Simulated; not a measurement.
# Structure of CaF₂

CaF₂ (space group Fm3̄m, No. 225), a = 5.326 Å. Cell and atoms were relaxed with LDA.

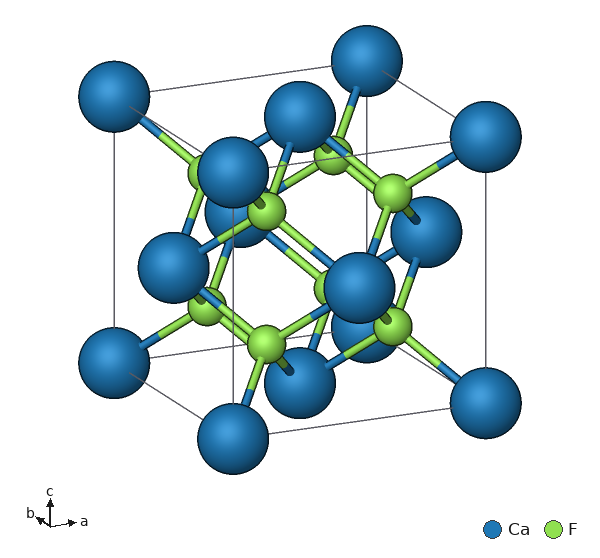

An atom on a face belongs half to this cell, one on an edge a quarter and one at a corner an eighth, since the neighbouring cells share it. That gives:

```
element        place  drawn  share of each  atoms
     Ca  at a corner      8            1/8      1
     Ca    on a face      6            1/2      3
      F       inside      8              1      8
```

So the cell holds 4 Ca and 8 F, which is four formula units of CaF₂.

Its volume is 151.04 Å³ and the atoms in it weigh 312.30 u, so the density is 312.30 × 1.6605 / 151.04 = 3.43 g/cm³.

Measured cost: 4.3 s on 8 threads of Arm Neoverse N1, shared host (cell relaxation, LDA, CaF2, 3 atoms, k-mesh 10×10×10, cutoff 420 eV).
